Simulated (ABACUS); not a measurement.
HfIn4SiO6: band-structure run

The run: band-structure run of HfIn4SiO6 (P312, 12 atoms in the cell). Method and program: Kohn-Sham DFT of a periodic cell, r2SCAN, SG15 ONCV 1.2 PBE (ABACUS 3.10.1).

The structure was built on a prototype by a generator; it need not be a known phase. The run did not end well. It belongs to a series of runs on one base structure; here: bands on the converged density.

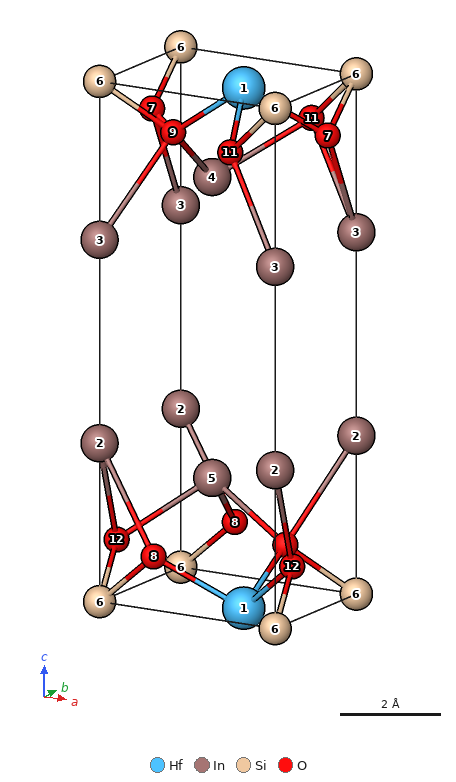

The structure (ball-and-stick view of the cell of the calculation, seen slightly off an axis; atoms are numbered from 1 in the order of the input). An atom can appear more than once, as a periodic image.

## The input
```
INPUT_PARAMETERS
suffix              HfIn4SiO6
calculation         nscf
basis_type          pw
pseudo_dir          ./
symmetry            -1
dft_functional      MGGA_X_R2SCAN+MGGA_C_R2SCAN
ecutwfc             97.0
pseudo_rcut         7
nspin               1
nbands              77
ks_solver           dav
smearing_method     fd
smearing_sigma      0.00367493
scf_thr             1e-08
scf_nmax            100
mixing_type         broyden
mixing_beta         0.7
mixing_tau          1
init_chg            file
pw_diag_thr         1e-07
out_band            1
kpar                4
```

## File STRU
```
ATOMIC_SPECIES
Hf 178.4900 Hf_ONCV_PBE-1.2.upf
In 114.8180 In_ONCV_PBE-1.2.upf
Si 28.0850 Si_ONCV_PBE-1.2.upf
O 15.9990 O_ONCV_PBE-1.2.upf

LATTICE_CONSTANT
1.8897261246

LATTICE_VECTORS
5.2774300000 0.0000000000 0.0000000000
-2.6387200000 4.5703900000 0.0000000000
0.0000000000 0.0000000000 10.5590500000

ATOMIC_POSITIONS
Direct

Hf
0.0
1
0.6666700000 0.3333300000 0.0000000000 1 1 1

In
0.0
4
0.0000000000 0.0000000000 0.3044600000 1 1 1
0.0000000000 0.0000000000 0.6955400000 1 1 1
0.3333300000 0.6666700000 0.7891900000 1 1 1
0.3333300000 0.6666700000 0.2108100000 1 1 1

Si
0.0
1
0.0000000000 0.0000000000 0.0000000000 1 1 1

O
0.0
6
0.9730000000 0.7049600000 0.8997200000 1 1 1
0.2950400000 0.0270000000 0.1002800000 1 1 1
0.2950400000 0.2680400000 0.8997200000 1 1 1
0.7319600000 0.7049600000 0.1002800000 1 1 1
0.7319600000 0.0270000000 0.8997200000 1 1 1
0.9730000000 0.2680400000 0.1002800000 1 1 1
```

## File KPT
```
K_POINTS
12
Line
0.00000000 0.00000000 0.00000000 6 // G
0.50000000 0.00000000 0.00000000 6 // M
0.33333333 0.33333333 0.00000000 6 // K
0.00000000 0.00000000 0.00000000 6 // G
0.00000000 0.00000000 0.50000000 6 // A
0.50000000 0.00000000 0.50000000 6 // L
0.33333333 0.33333333 0.50000000 6 // H
0.00000000 0.00000000 0.50000000 1 // A
0.50000000 0.00000000 0.50000000 6 // L
0.50000000 0.00000000 0.00000000 1 // M
0.33333333 0.33333333 0.00000000 6 // K
0.33333333 0.33333333 0.50000000 1 // H
```

Run on 4 threads of Intel Xeon @ 2.90GHz (Ice Lake), 176 GiB of memory available, shared host.

Run as:
```bash
OMP_NUM_THREADS=1 mpirun -np 4 abacus > log
```

## The program's output
```
ABACUS v3.10.1

               Atomic-orbital Based Ab-initio Computation at UStc

 ------------------------------------------------------------------------------------

 READING GENERAL INFORMATION
                           global_out_dir = OUT.HfIn4SiO6/
                           global_in_card = INPUT
                               pseudo_dir = ./
                              orbital_dir =
                                    DSIZE = 4
                                    GSIZE = 1

 READING UNITCELL INFORMATION
                                    ntype = 4
                  lattice constant (Bohr) = 1.88973
              lattice constant (Angstrom) = 1

 READING ATOM TYPE 1
                               atom label = Hf
                      L=0, number of zeta = 1
                      L=1, number of zeta = 1
                      L=2, number of zeta = 1
             number of atom for this type = 1

 READING ATOM TYPE 2
                               atom label = In
                      L=0, number of zeta = 1
                      L=1, number of zeta = 1
                      L=2, number of zeta = 1
             number of atom for this type = 4

 READING ATOM TYPE 3
                               atom label = Si
                      L=0, number of zeta = 1
                      L=1, number of zeta = 1
                      L=2, number of zeta = 1
             number of atom for this type = 1

 READING ATOM TYPE 4
                               atom label = O
                      L=0, number of zeta = 1
                      L=1, number of zeta = 1
                      L=2, number of zeta = 1
             number of atom for this type = 6

                        TOTAL ATOM NUMBER = 12
DIRECT COORDINATES
    atom                   x                   y                   z     mag                  vx                  vy                  vz
taud_Hf1            0.6666700000        0.3333300000        0.0000000000  0.0000        0.0000000000        0.0000000000        0.0000000000
taud_In1            0.0000000000        0.0000000000        0.3044600000  0.0000        0.0000000000        0.0000000000        0.0000000000
taud_In2            0.0000000000        0.0000000000        0.6955400000  0.0000        0.0000000000        0.0000000000        0.0000000000
taud_In3            0.3333300000        0.6666700000        0.7891900000  0.0000        0.0000000000        0.0000000000        0.0000000000
taud_In4            0.3333300000        0.6666700000        0.2108100000  0.0000        0.0000000000        0.0000000000        0.0000000000
taud_Si1            0.0000000000        0.0000000000        0.0000000000  0.0000        0.0000000000        0.0000000000        0.0000000000
taud_O1            0.9730000000        0.7049600000        0.8997200000  0.0000        0.0000000000        0.0000000000        0.0000000000
taud_O2            0.2950400000        0.0270000000        0.1002800000  0.0000        0.0000000000        0.0000000000        0.0000000000
taud_O3            0.2950400000        0.2680400000        0.8997200000  0.0000        0.0000000000        0.0000000000        0.0000000000
taud_O4            0.7319600000        0.7049600000        0.1002800000  0.0000        0.0000000000        0.0000000000        0.0000000000
taud_O5            0.7319600000        0.0270000000        0.8997200000  0.0000        0.0000000000        0.0000000000        0.0000000000
taud_O6            0.9730000000        0.2680400000        0.1002800000  0.0000        0.0000000000        0.0000000000        0.0000000000

                          Volume (Bohr^3) = 1718.69
                             Volume (A^3) = 254.683

 Lattice vectors: (Cartesian coordinate: in unit of a_0)
             +5.27743                  +0                  +0
             -2.63872            +4.57039                  +0
                   +0                  +0             +10.559
 Reciprocal vectors: (Cartesian coordinate: in unit of 2 pi/a_0)
            +0.189486             +0.1094                  -0
                   -0             +0.2188                  -0
                   +0                  -0          +0.0947055
 The esolver type has been set to : ksdft_pw

                PAO radial cut off (Bohr) = 7

 Read in pseudopotential file is Hf_ONCV_PBE-1.2.upf
                     pseudopotential type = NC
          exchange-correlation functional = PBE
                 nonlocal core correction = 0
                        valence electrons = 26
                                     lmax = 3
                           number of zeta = 0
                     number of projectors = 8
                           L of projector = 0
                           L of projector = 0
                           L of projector = 1
                           L of projector = 1
                           L of projector = 2
                           L of projector = 2
                           L of projector = 3
                           L of projector = 3
 XC functional updated to : MGGA_X_R2SCAN+MGGA_C_R2SCAN
          exchange-correlation functional = MGGA_X_R2SCAN+MGGA_C_R2SCAN
                PAO radial cut off (Bohr) = 7

 Read in pseudopotential file is In_ONCV_PBE-1.2.upf
                     pseudopotential type = NC
          exchange-correlation functional = PBE
                 nonlocal core correction = 0
                        valence electrons = 13
                                     lmax = 2
                           number of zeta = 0
                     number of projectors = 6
                           L of projector = 0
                           L of projector = 0
                           L of projector = 1
                           L of projector = 1
                           L of projector = 2
                           L of projector = 2
 XC functional updated to : MGGA_X_R2SCAN+MGGA_C_R2SCAN
          exchange-correlation functional = MGGA_X_R2SCAN+MGGA_C_R2SCAN
                PAO radial cut off (Bohr) = 7

 Read in pseudopotential file is Si_ONCV_PBE-1.2.upf
                     pseudopotential type = NC
          exchange-correlation functional = PBE
                 nonlocal core correction = 0
                        valence electrons = 4
                                     lmax = 1
                           number of zeta = 0
                     number of projectors = 4
                           L of projector = 0
                           L of projector = 0
                           L of projector = 1
                           L of projector = 1
 XC functional updated to : MGGA_X_R2SCAN+MGGA_C_R2SCAN
          exchange-correlation functional = MGGA_X_R2SCAN+MGGA_C_R2SCAN
                PAO radial cut off (Bohr) = 7

 Read in pseudopotential file is O_ONCV_PBE-1.2.upf
                     pseudopotential type = NC
          exchange-correlation functional = PBE
                 nonlocal core correction = 0
                        valence electrons = 6
                                     lmax = 1
                           number of zeta = 0
                     number of projectors = 4
                           L of projector = 0
                           L of projector = 0
                           L of projector = 1
                           L of projector = 1
 XC functional updated to : MGGA_X_R2SCAN+MGGA_C_R2SCAN
          exchange-correlation functional = MGGA_X_R2SCAN+MGGA_C_R2SCAN
     initial pseudo atomic orbital number = 0

 SETUP THE ELECTRONS NUMBER
            electron number of element Hf = 26
      total electron number of element Hf = 26
            electron number of element In = 13
      total electron number of element In = 52
            electron number of element Si = 4
      total electron number of element Si = 4
             electron number of element O = 6
       total electron number of element O = 36
            AUTOSET number of electrons:  = 118
                           occupied bands = 59
                                   NBANDS = 77
                                   NLOCAL = 108

%%%%%%%%%%%%%%%%%%%%%%%%%%%%%%%%%%%%%%%%%%%%%%%%%%%%%%%%%%%%%%%%%%%%%%%%%%%%%%%%%%%%%%%%%%%%%%%%%%%%%%%%%%
 Warning: the number of valence electrons in pseudopotential > 4 for Hf: [Xe] 4f14 5d2 6s2
 Warning: the number of valence electrons in pseudopotential > 3 for In: [Kr] 4d10 5s2 5p1
 Pseudopotentials with additional electrons can yield (more) accurate outcomes, but may be less efficient.
 If you're confident that your chosen pseudopotential is appropriate, you can safely ignore this warning.
%%%%%%%%%%%%%%%%%%%%%%%%%%%%%%%%%%%%%%%%%%%%%%%%%%%%%%%%%%%%%%%%%%%%%%%%%%%%%%%%%%%%%%%%%%%%%%%%%%%%%%%%%%

 SETUP THE PLANE WAVE BASIS
 energy cutoff for charge/potential (unit:Ry) = 388
            fft grid for charge/potential = [ 64, 64, 125 ]
                        fft grid division = [ 1, 1, 1 ]
        big fft grid for charge/potential = [ 64, 64, 125 ]
                                     nbxx = 512000
                                     nrxx = 512000

 SETUP PLANE WAVES FOR CHARGE/POTENTIAL
                    number of plane waves = 221681
                         number of sticks = 2677

 PARALLEL PW FOR CHARGE/POTENTIAL
     PROC   COLUMNS(POT)             PW
        1           2677         221681
 --------------- sum -------------------
        1           2677         221681
                            number of |g| = 56121
                                  max |g| = 35.0933
                                  min |g| = 0

----------- Double Check Mixing Parameters Begin ------------
mixing_type: broyden
mixing_beta: 0.7
mixing_gg0: 1
mixing_gg0_min: 0.1
mixing_ndim: 8
----------- Double Check Mixing Parameters End ------------

 SETUP K-POINTS
                                    nspin = 1
                                   nkstot = 57
K-POINTS DIRECT COORDINATES
 KPOINTS    DIRECT_X    DIRECT_Y    DIRECT_Z  WEIGHT
       1  0.00000000  0.00000000  0.00000000  1.0000
       2  0.08333333  0.00000000  0.00000000  1.0000
       3  0.16666667  0.00000000  0.00000000  1.0000
       4  0.25000000  0.00000000  0.00000000  1.0000
       5  0.33333333  0.00000000  0.00000000  1.0000
       6  0.41666667  0.00000000  0.00000000  1.0000
       7  0.50000000  0.00000000  0.00000000  1.0000
       8  0.47222222  0.05555555  0.00000000  1.0000
       9  0.44444444  0.11111111  0.00000000  1.0000
      10  0.41666666  0.16666666  0.00000000  1.0000
      11  0.38888889  0.22222222  0.00000000  1.0000
      12  0.36111111  0.27777778  0.00000000  1.0000
      13  0.33333333  0.33333333  0.00000000  1.0000
      14  0.27777778  0.27777778  0.00000000  1.0000
      15  0.22222222  0.22222222  0.00000000  1.0000
      16  0.16666666  0.16666666  0.00000000  1.0000
      17  0.11111111  0.11111111  0.00000000  1.0000
      18  0.05555555  0.05555555  0.00000000  1.0000
      19  0.00000000  0.00000000  0.00000000  1.0000
      20  0.00000000  0.00000000  0.08333333  1.0000
      21  0.00000000  0.00000000  0.16666667  1.0000
      22  0.00000000  0.00000000  0.25000000  1.0000
      23  0.00000000  0.00000000  0.33333333  1.0000
      24  0.00000000  0.00000000  0.41666667  1.0000
      25  0.00000000  0.00000000  0.50000000  1.0000
      26  0.08333333  0.00000000  0.50000000  1.0000
      27  0.16666667  0.00000000  0.50000000  1.0000
      28  0.25000000  0.00000000  0.50000000  1.0000
      29  0.33333333  0.00000000  0.50000000  1.0000
      30  0.41666667  0.00000000  0.50000000  1.0000
[... 27 further k points ...]

           k-point number in this process = 15
       minimum distributed K point number = 14

[... K-POINTS CARTESIAN COORDINATES: 15 rows ...]

[... K-POINTS DIRECT COORDINATES: 15 rows ...]

 SETUP PLANE WAVES FOR WAVE FUNCTIONS
     energy cutoff for wavefunc (unit:Ry) = 97
              fft grid for wave functions = [ 64, 64, 125 ]
                    number of plane waves = 31469
                         number of sticks = 733

 PARALLEL PW FOR WAVE FUNCTIONS
     PROC   COLUMNS(POT)             PW
        1            733          31469
 --------------- sum -------------------
        1            733          31469

 SETUP NONLOCAL PSEUDOPOTENTIALS IN PLANE WAVE BASIS
 Hf non-local projectors:
 projector 1 L=0
 projector 2 L=0
 projector 3 L=1
 projector 4 L=1
 projector 5 L=2
 projector 6 L=2
 projector 7 L=3
 projector 8 L=3
 In non-local projectors:
 projector 1 L=0
 projector 2 L=0
 projector 3 L=1
 projector 4 L=1
 projector 5 L=2
 projector 6 L=2
 Si non-local projectors:
 projector 1 L=0
 projector 2 L=0
 projector 3 L=1
 projector 4 L=1
 O non-local projectors:
 projector 1 L=0
 projector 2 L=0
 projector 3 L=1
 projector 4 L=1
      TOTAL NUMBER OF NONLOCAL PROJECTORS = 160

 Init Non-Local PseudoPotential table :
 Init Non-Local-Pseudopotential done.

                                     npwx = 27771

 -------------------------------------------
 NONSELF-CONSISTENT
 -------------------------------------------

                                 init_chg = file
 try to read charge from file
 Read in the charge density: OUT.HfIn4SiO6//HfIn4SiO6-CHARGE-DENSITY.restart
 try to read kinetic energy density from file
 Read in the kinetic energy density: OUT.HfIn4SiO6//HfIn4SiO6-TAU-DENSITY.restart

 PW ALGORITHM --------------- ION=   1  ELEC=   1--------------------------------

 k(1/57) Iter steps (avg)=26 threshold=1e-07

 k(2/57) Iter steps (avg)=25 threshold=1e-07
 k(3/57) Iter steps (avg)=26 threshold=1e-07

 k(4/57) Iter steps (avg)=23 threshold=1e-07
 k(5/57) Iter steps (avg)=22 threshold=1e-07
 k(6/57) Iter steps (avg)=23 threshold=1e-07
 k(7/57) Iter steps (avg)=25 threshold=1e-07
 k(8/57) Iter steps (avg)=24 threshold=1e-07
 k(9/57) Iter steps (avg)=26 threshold=1e-07
 k(10/57) Iter steps (avg)=24 threshold=1e-07
 k(11/57) Iter steps (avg)=26 threshold=1e-07
 k(12/57) Iter steps (avg)=25 threshold=1e-07
 k(13/57) Iter steps (avg)=25 threshold=1e-07
 k(14/57) Iter steps (avg)=25 threshold=1e-07
```

## Standard output
```
ABACUS v3.10.1

               Atomic-orbital Based Ab-initio Computation at UStc

 dft_functional readin is: MGGA_X_R2SCAN+MGGA_C_R2SCAN
 dft_functional in pseudopot file is: PBE
 Please make sure this is what you need
 dft_functional readin is: MGGA_X_R2SCAN+MGGA_C_R2SCAN
 dft_functional in pseudopot file is: PBE
 Please make sure this is what you need
 dft_functional readin is: MGGA_X_R2SCAN+MGGA_C_R2SCAN
 dft_functional in pseudopot file is: PBE
 Please make sure this is what you need
 dft_functional readin is: MGGA_X_R2SCAN+MGGA_C_R2SCAN
 dft_functional in pseudopot file is: PBE
 Please make sure this is what you need

%%%%%%%%%%%%%%%%%%%%%%%%%%%%%%%%%%%%%%%%%%%%%%%%%%%%%%%%%%%%%%%%%%%%%%%%%%%%%%%%%%%%%%%%%%%%%%%%%%%%%%%%%
 Warning: the number of valence electrons in pseudopotential > 4 for Hf: [Xe] 4f14 5d2 6s2
 Warning: the number of valence electrons in pseudopotential > 3 for In: [Kr] 4d10 5s2 5p1
 Pseudopotentials with additional electrons can yield (more) accurate outcomes, but may be less efficient.
 If you're confident that your chosen pseudopotential is appropriate, you can safely ignore this warning.
%%%%%%%%%%%%%%%%%%%%%%%%%%%%%%%%%%%%%%%%%%%%%%%%%%%%%%%%%%%%%%%%%%%%%%%%%%%%%%%%%%%%%%%%%%%%%%%%%%%%%%%%%

 UNIFORM GRID DIM        : 64 * 64 * 125
 UNIFORM GRID DIM(BIG)   : 64 * 64 * 125
func,idMGGA_X_R2SCAN 497
func,idMGGA_C_R2SCAN 498
 ---------------------------------------------------------
 ---------------------------------------------------------
 SPIN    KPOINTS         PROCESSORS  THREADS
 1       57              4           4
 ---------------------------------------------------------
 Use plane wave basis
 ---------------------------------------------------------
 ELEMENT NATOM       XC
 Hf      1
 In      4
 Si      1
 O       6
 ---------------------------------------------------------
 Initial plane wave basis and FFT box
 ---------------------------------------------------------
 -------------------------------------------
 NONSELF-CONSISTENT :
 -------------------------------------------
 START CHARGE      : file

===================================================================================
=   BAD TERMINATION OF ONE OF YOUR APPLICATION PROCESSES
=   PID 2725649 RUNNING AT psp-box-p9-0
=   EXIT CODE: 15
=   CLEANING UP REMAINING PROCESSES
=   YOU CAN IGNORE THE BELOW CLEANUP MESSAGES
===================================================================================
YOUR APPLICATION TERMINATED WITH THE EXIT STRING: Terminated (signal 15)
This typically refers to a problem with your application.
Please see the FAQ page for debugging suggestions
```

## File warning.log
```
dft_functional readin is: MGGA_X_R2SCAN+MGGA_C_R2SCAN
 dft_functional in pseudopot file is: PBE
 Please make sure this is what you need
 dft_functional readin is: MGGA_X_R2SCAN+MGGA_C_R2SCAN
 dft_functional in pseudopot file is: PBE
 Please make sure this is what you need
 dft_functional readin is: MGGA_X_R2SCAN+MGGA_C_R2SCAN
 dft_functional in pseudopot file is: PBE
 Please make sure this is what you need
 dft_functional readin is: MGGA_X_R2SCAN+MGGA_C_R2SCAN
 dft_functional in pseudopot file is: PBE
 Please make sure this is what you need
                 charge before normalized = 118
                  charge after normalized = 118
```

## Outcome

```tsv
quantity	value
outcome	stopped at the time limit
space group (tolerance 0.01 Å)	P312 (149)
electrons treated	118
wall time	23 min (CPU time 90 min)
peak memory	4.6 GiB
```

## Diagnosis

The run was cut off by its time limit, so the output is incomplete. Further notes kept with the run: time limit reached.
